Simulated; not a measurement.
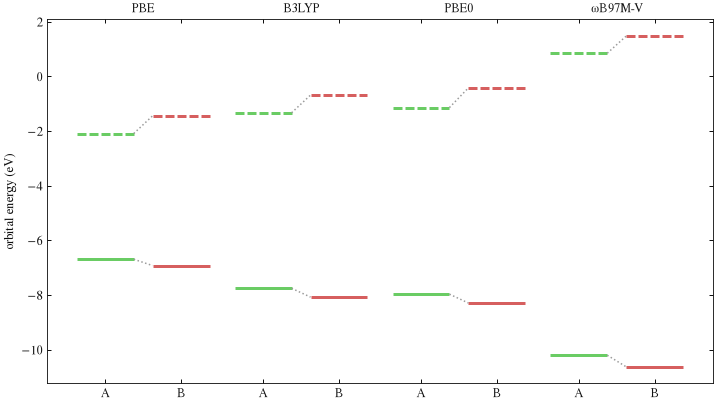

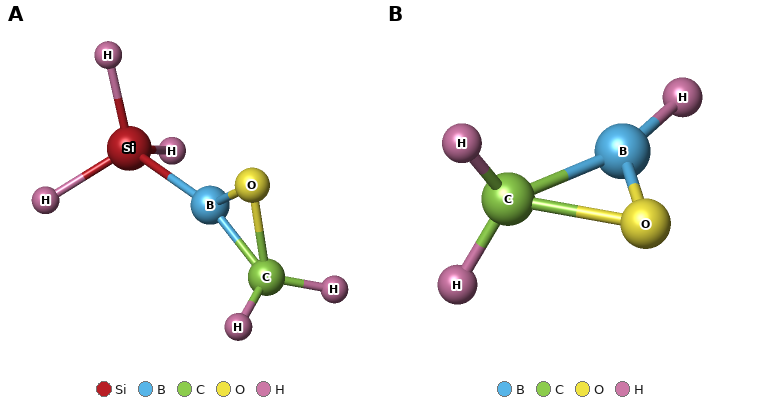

One change: A, CH₅BOSi (SMILES [SiH3]B1CO1), becomes B, CH₃BO (SMILES B1CO1). SiH₃ on B is replaced by H. HOMO (solid) and LUMO (dashed) computed in def2-TZVPP at PBE0-D4/def2-TZVP geometries, both minima by their frequencies, gas phase. Empty levels above zero depend strongly on the basis.

### What does the change do to HOMO and LUMO?

PBE: the HOMO falls by 0.23 eV, the LUMO rises by 0.65 eV, and the separation goes from 4.60 to 5.49 eV. B3LYP: the HOMO falls by 0.32 eV, the LUMO rises by 0.65 eV, and the separation goes from 6.42 to 7.39 eV. PBE0: the HOMO falls by 0.32 eV, the LUMO rises by 0.72 eV, and the separation goes from 6.83 to 7.87 eV. ωB97M-V: the HOMO falls by 0.43 eV, the LUMO rises by 0.63 eV, and the separation goes from 11.05 to 12.11 eV.

### Do the functionals agree on the effect?

They agree on the direction for both levels; the HOMO shift lies between −0.43 and −0.23 eV and the LUMO shift between 0.63 and 0.72 eV, while the separations themselves differ by up to 6.6 eV between functionals.
